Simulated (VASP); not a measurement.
# Molecules on zinc-blende GaP(110), part 2 of 3

Do small molecules bind whole or split on this face, and how strongly? Model: zinc-blende GaP(110), 2 x 1, eight layers.

VASP 6.6.1, plane waves and PAW; the level of theory is named at each step.

So far: Set-up; Relax the state, PBE; Potential of the state, PBE.

### Step 4. Relax the state, PBE

State “CH3OH, split”: the free atoms relax.

The last run ended short of its force threshold; its geometry was taken on because the forces on the free atoms were under 0.12 eV/Å.

Level: PBE with D3(BJ); plane waves and PAW (Ga_d, P, O, H, C).

System, named by how it was started: CH3OH split on zinc-blende GaP(110), 2 x 1, eight layers. The cell holds 38 atoms: 16 Ga, 16 P, 1 O, 4 H and 1 C. Its edges and angles: a = 7.771 Å, b = 5.495 Å, c = 31.396 Å, α = 90.0°, β = 90.0°, γ = 90.0°. It derives from GaP. Vacuum lies along c.

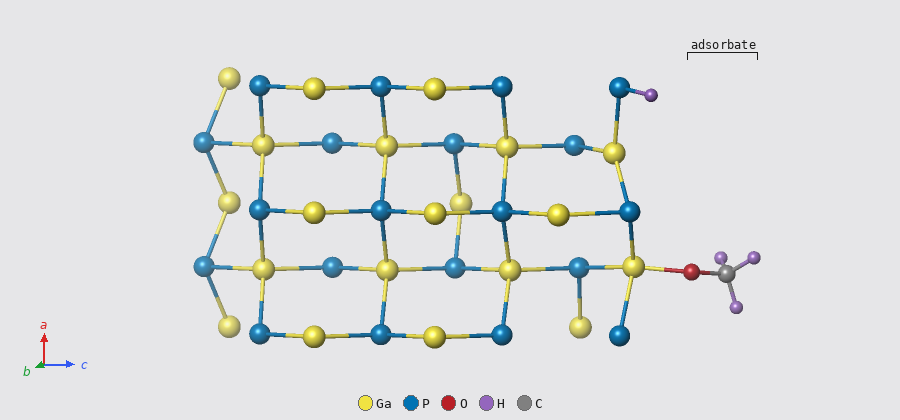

The cell at the end of this step (gallium yellow, phosphorus blue, oxygen red, hydrogen purple, carbon grey). Some periodic images of atoms are drawn too.

INCAR

```
SYSTEM = Ga16P16H4CO
PREC = Normal
ENCUT = 400
EDIFF = 1E-05
NELM = 120
ISMEAR = 0
SIGMA = 0.05
LREAL = Auto
ALGO = Fast
GGA = PE
IVDW = 12
NBANDS = 180
LASPH = .TRUE.
LORBIT = 11
LWAVE = .FALSE.
LCHARG = .FALSE.
NCORE = 4
IBRION = 2
NSW = 90
ISIF = 2
EDIFFG = -0.04
POTIM = 0.4
MAXMIX = 40
IDIPOL = 3
LDIPOL = .TRUE.
DIPOL = 0.5 0.5 0.486
ISYM = 0
```

POSCAR

```
Ga16P16H4CO
1.0
    7.7705491530      0.0000000000      0.0000000000
    0.0000000000      5.4946080000      0.0000000000
    0.0000000000      0.0000000000     31.3955258800
Ga P O H C
16 16 1 4 1
Direct
    0.0000000000      0.0000000000      0.2229617060
    0.0000000000      0.0000000000      0.3467141980
    0.0000000000      0.0000000000      0.4704666900
    0.0000000000      0.0000000000      0.5942191830
    0.5000000000      0.0000000000      0.2229617060
    0.5000000000      0.0000000000      0.3467141980
    0.5000000000      0.0000000000      0.4704666900
    0.5000000000      0.0000000000      0.5942191830
    0.2500000000      0.5000000000      0.2848379520
    0.2500000000      0.5000000000      0.4085904440
    0.2500000000      0.5000000000      0.5323429370
    0.2500000000      0.5000000000      0.6560954290
    0.7500000000      0.5000000000      0.2848379520
    0.7500000000      0.5000000000      0.4085904440
    0.7500000000      0.5000000000      0.5323429370
    0.7500000000      0.5000000000      0.6560954290
    0.2500000000      0.2500000000      0.2229617060
    0.2500000000      0.2500000000      0.3467141980
    0.2500000000      0.2500000000      0.4704666900
    0.2500000000      0.2500000000      0.5942191830
    0.7500000000      0.2500000000      0.2229617060
    0.7500000000      0.2500000000      0.3467141980
    0.7500000000      0.2500000000      0.4704666900
    0.7500000000      0.2500000000      0.5942191830
    0.0000000000      0.7500000000      0.2848379520
    0.0000000000      0.7500000000      0.4085904440
    0.0000000000      0.7500000000      0.5323429370
    0.0000000000      0.7500000000      0.6560954290
    0.5000000000      0.7500000000      0.2848379520
    0.5000000000      0.7500000000      0.4085904440
    0.5000000000      0.7500000000      0.5323429370
    0.5000000000      0.7500000000      0.6560954290
    0.2500000000      0.5000000000      0.7166136060
    0.0522100290      0.6977899710      0.6830003940
    0.1045540920      0.2885434110      0.7577094400
    0.2923206970      0.1468509860      0.7372216120
    0.3103115210      0.3747691170      0.7770382940
    0.2386845290      0.3173826130      0.7489447830
```

KPOINTS

```
Automatic mesh
0
Monkhorst-Pack
2 2 1
0 0 0
```

The projector-augmented-wave data sets are Ga_d, P, O, H and C (PBE family, release 64).

The run is started by

```console
> mpirun -np 4 vasp_std
```

The program printed:

```text
[banner, memory and clock lines left out]
running    4 mpi-ranks, on    1 nodes
[...]
LDA part: xc-table for (Slater+PW92), standard interpolation
 POSCAR, INCAR and KPOINTS ok, starting setup
[...]
entering main loop
       N       E                     dE             d eps       ncg     rms          rms(c)
DAV:   1     0.284649827921E+04    0.28465E+04   -0.11226E+05   744   0.163E+03
DAV:   2     0.362505402733E+03   -0.24840E+04   -0.24085E+04   840   0.433E+02
DAV:   3    -0.120561800043E+03   -0.48307E+03   -0.46049E+03   872   0.180E+02
DAV:   4    -0.173269318595E+03   -0.52708E+02   -0.51868E+02   952   0.542E+01
[...]
RMM:  22    -0.165158608250E+03   -0.41200E-04   -0.11237E-05   430   0.483E-03    0.118E-03
RMM:  23    -0.165158630704E+03   -0.22453E-04   -0.73936E-06   341   0.372E-03    0.119E-03
RMM:  24    -0.165158637786E+03   -0.70817E-05   -0.37478E-06   264   0.334E-03
   1 F= -.17385427E+03 E0= -.17385427E+03  d E =-.173854E+03
[... from here on, the cycles between the ionic steps are left out ...]
   2 F= -.16935036E+03 E0= -.16935036E+03  d E =0.450390E+01
   6 F= -.17804382E+03 E0= -.17804382E+03  d E =-.418955E+01
  11 F= -.17962516E+03 E0= -.17962516E+03  d E =-.142561E+01
  16 F= -.18078857E+03 E0= -.18078857E+03  d E =-.189413E+00
  21 F= -.18110010E+03 E0= -.18110010E+03  d E =-.143164E+00
  26 F= -.18137485E+03 E0= -.18137485E+03  d E =-.180874E+00
  31 F= -.18151321E+03 E0= -.18151321E+03  d E =-.205525E-01
  36 F= -.18156709E+03 E0= -.18156709E+03  d E =-.207279E-01
  41 F= -.18161846E+03 E0= -.18161846E+03  d E =-.188378E-01
  46 F= -.18163891E+03 E0= -.18163891E+03  d E =-.106168E-01
  51 F= -.18165497E+03 E0= -.18165497E+03  d E =-.760975E-02
  56 F= -.18166637E+03 E0= -.18166637E+03  d E =-.356254E-02
  60 F= -.18167344E+03 E0= -.18167344E+03  d E =-.258994E-02
[...]
soft stop encountered!  aborting job ...
  61 F= -.18167517E+03 E0= -.18167517E+03  d E =-.432330E-02
[...]
deleting file STOPCAR
```

It took 67 min on 4 MPI ranks of Intel Xeon Platinum 8488C (Sapphire Rapids), shared host; peak memory 1.2 GiB.

Read from the output:

```
ionic steps : 61
```

### Step 5. Potential of the state, PBE

State “CH3OH, split”: a tighter run that also writes the potential.

Level: PBE with D3(BJ); plane waves and PAW (Ga_d, P, O, H, C).

INCAR

```
SYSTEM = Ga16P16H4CO
PREC = Normal
ENCUT = 400
EDIFF = 1E-06
NELM = 120
ISMEAR = 0
SIGMA = 0.05
LREAL = Auto
ALGO = Fast
GGA = PE
IVDW = 12
NBANDS = 180
LASPH = .TRUE.
LORBIT = 11
LWAVE = .FALSE.
LCHARG = .TRUE.
NCORE = 4
IDIPOL = 3
LDIPOL = .TRUE.
DIPOL = 0.5 0.5 0.486
LVHAR = .TRUE.
LVACPOTAV = .TRUE.
NEDOS = 1500
```

POSCAR

```
Ga16P16H4CO
1.0
    7.7705491530      0.0000000000      0.0000000000
    0.0000000000      5.4946080000      0.0000000000
    0.0000000000      0.0000000000     31.3955258800
Ga P O H C
16 16 1 4 1
Direct
    0.0002076504      0.0598219731      0.2390829821
    0.0007595149      0.9920035485      0.3487949905
    0.0034536152      0.9919525342      0.4700417767
    0.0076746670      0.0077347469      0.5911439695
    0.5000967096      0.0604951605      0.2390424074
    0.5004715225      0.9916362453      0.3487735039
    0.5016444241      0.9929264699      0.4705482003
    0.4997125607      0.9847770350      0.5944190905
    0.2503121645      0.4876007640      0.2847419556
    0.2517804261      0.4904086569      0.4093110658
    0.2551001950      0.4917879773      0.5329022258
    0.2742638922      0.5127810814      0.6578997144
    0.7502607925      0.4877074026      0.2843978206
    0.7513808495      0.4903239352      0.4086355964
    0.7521016701      0.4974246250      0.5300985078
    0.7334024483      0.5567135856      0.6394213063
    0.2501376688      0.2679103489      0.2191745739
    0.2506233089      0.2417636972      0.3477411019
    0.2524742694      0.2419941039      0.4710293994
    0.2577314252      0.2495143283      0.5959133284
    0.7501798712      0.2668708907      0.2188677801
    0.7507469773      0.2415123717      0.3473361604
    0.7526268518      0.2401742428      0.4698244632
    0.7502086262      0.2386460238      0.5909823361
    0.0003644171      0.7361279542      0.2873708020
    0.0015611111      0.7384789325      0.4092768607
    0.0046411833      0.7429174982      0.5313050913
    0.0048782682      0.7356328462      0.6495298336
    0.5001736184      0.7361606010      0.2871713969
    0.5017123457      0.7396190121      0.4096053790
    0.5023323507      0.7441570352      0.5315576179
    0.5071416411      0.7880511673      0.6611178002
    0.2526423625      0.4572825650      0.7147829339
    0.9815990884      0.8929473272      0.6853670636
    0.1024738901      0.2367447893      0.7540978247
    0.2955918912      0.0948866902      0.7348157532
    0.3070100567      0.3289384215      0.7741809441
    0.2386065421      0.2689095094      0.7451387270
```

KPOINTS is that of step 4.

The run is started by

```console
> mpirun -np 4 vasp_std
```

The program printed:

```text
[... set-up lines as in an earlier step ...]
 entering main loop
       N       E                     dE             d eps       ncg     rms          rms(c)
DAV:   1     0.285185758754E+04    0.28519E+04   -0.11234E+05   752   0.164E+03
DAV:   2     0.380268205599E+03   -0.24716E+04   -0.23971E+04   816   0.435E+02
DAV:   3    -0.115110452148E+03   -0.49538E+03   -0.45795E+03   848   0.180E+02
DAV:   4    -0.179711748842E+03   -0.64601E+02   -0.63932E+02  1008   0.580E+01
[...]
RMM:  25    -0.172870564693E+03   -0.30778E-05   -0.10135E-06   551   0.173E-03    0.109E-03
RMM:  26    -0.172870567302E+03   -0.26085E-05   -0.50029E-07   458   0.135E-03    0.380E-04
RMM:  27    -0.172870567867E+03   -0.56523E-06   -0.24404E-07   390   0.110E-03
 [... a notice as in an earlier step ...]

   1 F= -.18167528E+03 E0= -.18167528E+03  d E =-.269220E-11
```

Wall time 2.9 min (4 MPI ranks); peak memory 1.1 GiB; 12 min of CPU time.

OUTCAR, selected parts (step 5):

```text
 Edisp (eV)   -8.80471

  Total     -13.18051    -6.35909    -2.92542     0.17032    -1.94752    -0.31931
  in kB     -15.75385    -7.60062    -3.49657     0.20357    -2.32775    -0.38165
  external pressure =       -8.95 kB  Pullay stress =        0.00 kB

 POSITION                                       TOTAL-FORCE (eV/Angst)
 -----------------------------------------------------------------------------------
      0.00161      0.32870      7.50614        -0.000746     -0.000480      0.003657
      0.00590      5.45067     10.95060         0.000526     -0.006956     -0.000659
      0.02684      5.45039     14.75721         0.003552      0.019417      0.010116
      0.05964      0.04250     18.55928         0.012201     -0.036507      0.029011
      3.88603      0.33240      7.50486         0.001276     -0.010397      0.005798
      3.88894      5.44865     10.94993         0.010192     -0.012449      0.008608
      3.89805      5.45574     14.77311        -0.007285      0.034946     -0.022915
      3.88304      5.41096     18.66210         0.026824      0.001610     -0.008690
      1.94506      2.67918      8.93962        -0.002444     -0.012153     -0.016526
      1.95647      2.69460     12.85054         0.012875      0.038993      0.004796
      1.98227      2.70218     16.73075        -0.016257      0.013638      0.008173
      2.13118      2.81753     20.65511        -0.015395      0.002219     -0.022380
      5.82994      2.67976      8.92882         0.004045     -0.019100     -0.017815
      5.83864      2.69414     12.82933        -0.004373      0.042168     -0.001091
[...]
-----------------------------------------------------------------------------------
    total drift:                                0.010948      0.006589     -0.009738

  FREE ENERGIE OF THE ION-ELECTRON SYSTEM (eV)
  ---------------------------------------------------
  free  energy   TOTEN  =      -181.6752789836 eV

  energy  without entropy=     -181.6752789836  energy(sigma->0) =     -181.67527898

[... 3 further parts left out ...]
[key lines of the parts left out:]
E-fermi :  -0.4297
```

Read from the output:

| Property | Result |
| --- | --- |
| energy(sigma→0) of the program | -181.6753 eV |

### Step 6. Free molecule: CH3OH, PBE

Each gas relaxes alone in a box.

Level: PBE with D3(BJ); plane waves and PAW (C, O, H).

System, named by how it was started: H4CO (CH3OH). The cell holds 6 atoms: 1 C, 1 O and 4 H. Its edges and angles: a = 12.000 Å, b = 13.500 Å, c = 13.000 Å, α = 90.0°, β = 90.0°, γ = 90.0°. Vacuum lies along a, b and c.

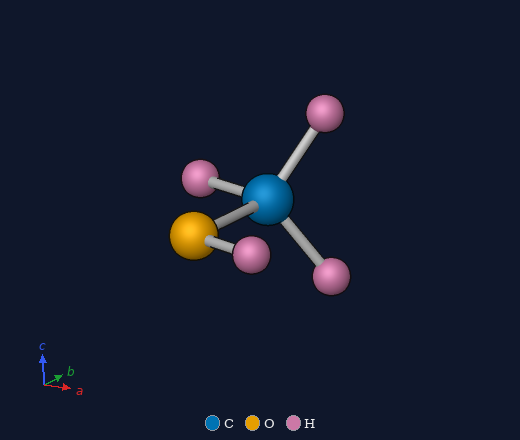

The cell at the end of this step (carbon blue, oxygen orange, hydrogen pink).

INCAR

```
SYSTEM = H4CO
PREC = Normal
ENCUT = 400
EDIFF = 1E-05
NELM = 120
ISMEAR = 0
SIGMA = 0.01
LREAL = Auto
ALGO = Normal
GGA = PE
IVDW = 12
NBANDS = 13
LASPH = .TRUE.
LORBIT = 11
LWAVE = .FALSE.
LCHARG = .FALSE.
NCORE = 3
IBRION = 2
NSW = 60
ISIF = 2
EDIFFG = -0.03
POTIM = 0.4
MAXMIX = 40
ISYM = 0
```

POSCAR

```
H4CO
1.0
   12.0000000000      0.0000000000      0.0000000000
    0.0000000000     13.5000000000      0.0000000000
    0.0000000000      0.0000000000     13.0000000000
C O H
1 1 4
Direct
    0.5050125000      0.5480333300      0.5000000000
    0.5050125000      0.4426259300      0.5000000000
    0.4178541700      0.5706555600      0.5000000000
    0.5821458300      0.4211518500      0.5000000000
    0.5453625000      0.5788481500      0.5686000000
    0.5453625000      0.5788481500      0.4314000000
```

KPOINTS

```
Automatic mesh
0
Gamma
1 1 1
0 0 0
```

PAW data sets: C, O and H (PBE family, release 64).

The run is started by

```console
> mpirun -np 3 vasp_gam
```

The program printed:

```text
[banner, memory and clock lines left out]
running    3 mpi-ranks, on    1 nodes
[...]
|                                                                             |
|               ----> ADVICE to this user running VASP <----                  |
|                                                                             |
|     You have a (more or less) 'small supercell' and for smaller cells       |
|     it is recommended to use the reciprocal-space projection scheme!        |
|     The real-space optimization is not efficient for small cells and it     |
|     is also less accurate ...                                               |
|     Therefore, set LREAL=.FALSE. in the INCAR file.                         |
|                                                                             |

 LDA part: xc-table for (Slater+PW92), standard interpolation
 POSCAR, INCAR and KPOINTS ok, starting setup
[...]
entering main loop
       N       E                     dE             d eps       ncg     rms          rms(c)
[...]
DAV:   3    -0.327805911273E+02   -0.13355E+02   -0.13327E+02    36   0.554E+01
DAV:   4    -0.336066744007E+02   -0.82608E+00   -0.82262E+00    36   0.130E+01
[...]
DAV:  20    -0.302304234425E+02   -0.18625E-04   -0.42858E-07    36   0.422E-03    0.790E-04
DAV:  21    -0.302304356097E+02   -0.12167E-04   -0.26881E-07    26   0.280E-03    0.493E-04
DAV:  22    -0.302304384153E+02   -0.28056E-05   -0.96623E-08    36   0.204E-03
   1 F= -.30282226E+02 E0= -.30282226E+02  d E =-.302822E+02
[... from here on, the cycles between the ionic steps are left out ...]
   2 F= -.30286610E+02 E0= -.30286610E+02  d E =-.438432E-02
   3 F= -.30286748E+02 E0= -.30286748E+02  d E =-.452166E-02
   4 F= -.30287239E+02 E0= -.30287239E+02  d E =-.491420E-03
   5 F= -.30287255E+02 E0= -.30287255E+02  d E =-.507306E-03
   6 F= -.30287420E+02 E0= -.30287420E+02  d E =-.165193E-03
   7 F= -.30287476E+02 E0= -.30287476E+02  d E =-.220905E-03
   8 F= -.30287518E+02 E0= -.30287518E+02  d E =-.419263E-04
   9 F= -.30287534E+02 E0= -.30287534E+02  d E =-.586628E-04
  10 F= -.30287537E+02 E0= -.30287537E+02  d E =-.250623E-05
 trial-energy change:   -0.000003  1 .order   -0.000055   -0.000076   -0.000033
 step:   1.0867(harm=  1.0867)  dis= 0.00145  next Energy=   -30.287602 (dE=-0.676E-04)
 reached required accuracy - stopping structural energy minimisation
```

The job ended after 45 s (3 MPI ranks; peak memory 0.92 GiB; 2.2 min of CPU time).

Parts of OUTCAR (step 6):

```text
 Edisp (eV)   -0.05170

 Edisp (eV)   -0.05170

  Total      -1.04739    -0.83444    -1.13092    -0.01947    -0.00000    -0.00000
  in kB      -0.79682    -0.63482    -0.86037    -0.01481    -0.00000    -0.00000
  external pressure =       -0.76 kB  Pullay stress =        0.00 kB

 POSITION                                       TOTAL-FORCE (eV/Angst)
 -----------------------------------------------------------------------------------
      6.05865      7.40077      6.50000        -0.011419      0.013862      0.000001
      6.06535      5.97077      6.50000        -0.008617     -0.012248     -0.000003
      5.00504      7.71105      6.50000         0.016080     -0.012290      0.000001
      6.99007      5.67132      6.50000         0.005035     -0.010204      0.000001
      6.54494      7.81915      7.39884        -0.000540      0.010436      0.003754
      6.54494      7.81915      5.60116        -0.000539      0.010444     -0.003753
 -----------------------------------------------------------------------------------
    total drift:                               -0.000849      0.004925     -0.000005

  FREE ENERGIE OF THE ION-ELECTRON SYSTEM (eV)
  ---------------------------------------------------
  free  energy   TOTEN  =       -30.2875369729 eV

  energy  without entropy=      -30.2875369729  energy(sigma->0) =      -30.28753697

[... 1 part as in an earlier step ...]

[... 3 further parts left out ...]
[key lines of the parts left out:]
E-fermi :  -6.1429
```

This run gave:

```
energy(sigma→0) of the program : -30.2875 eV
ionic steps                    : 10
```

(Part 2 of 3 ends here.)

[Lines on the potential files, build, host, timing and source positions are cut from VASP's logs without a mark.]

[Logs are printed without paths, hosts, clocks, repeated set-up lines and the standing remarks that a program may print on its own settings, such as how far it seeks lower states.]

[Hosts, paths, dates, database ids (printed as entryN), source tags and the programs' standing remarks are cut or masked in the printed files.]

[In band tables of VASP the shares of atoms and orbitals are scaled to a sum of 1 inside the atoms' spheres.]
